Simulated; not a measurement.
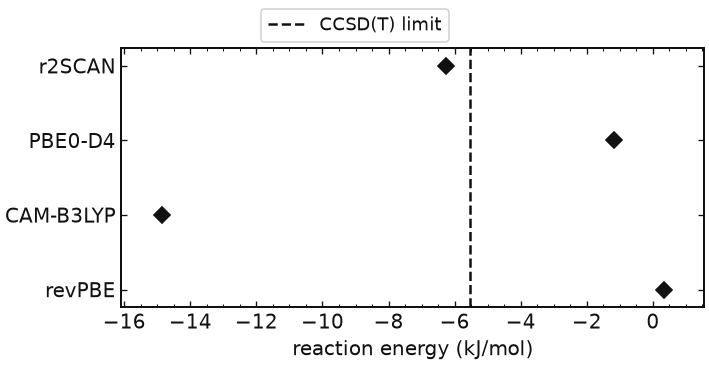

Electronic reaction energy of SiN₂H₄ClF (N[Si](N)(F)Cl) + H₂O (O) → SiN₂H₅OF (N[Si](N)(O)F) + HCl (Cl) (SMILES in brackets) at several levels (functionals in def2-TZVPP unless a basis is named), isolated molecules at PBE0-D4 triple-zeta geometries, minima by their frequencies, no zero-point or thermal terms. The line is frozen-core CCSD(T) at the basis limit (MP2 extrapolated from triple and quadruple zeta, plus CCSD(T) less MP2 in a smaller set). No dispersion term is added to r2SCAN, CAM-B3LYP and revPBE. The limit lies 5.5 kJ/mol from CCSD(T)/def2-TZVPP, so the line itself is uncertain by a part of that.

**What do zero-point energy and temperature add?**

Zero-point change −5.7 kJ/mol; at 298.15 K and 1 bar the CCSD(T) limit plus thermal terms gives an enthalpy of reaction of −11.7 and a free energy of −10.6 kJ/mol (harmonic PBE0-D4 modes, ideal gas).

**Give the values.**

```tsv
level	kJ/mol	less CCSD(T) limit
r2SCAN	−6.3	−0.7
PBE0-D4	−1.2	4.4
CAM-B3LYP	−14.9	−9.3
revPBE	0.3	5.9
CCSD(T) limit	−5.5	0.0
```
